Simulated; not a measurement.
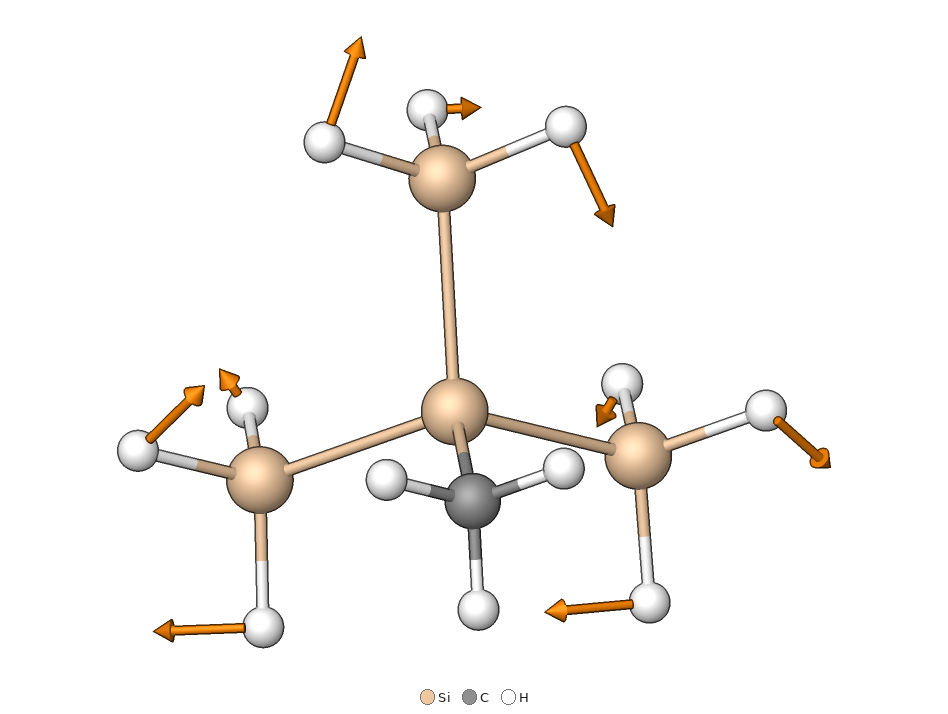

The arrows show one normal mode. Harmonic vibrations computed with RKS PBE0-D4/def2-TZVP at a stationary point of the same level.

What kind of motion is it?

Mostly H–Si–Si bending.

Estimate its harmonic wavenumber.

449 cm⁻¹; it is mode 13 of 45 counted from the lowest.

Timing: the PBE0-D4/def2-TZVP vibrational analysis behind this took 3 min (wall time) on one NVIDIA H100 GPU, with 4 threads of AMD EPYC 7R13. Shared host and GPU; development build.
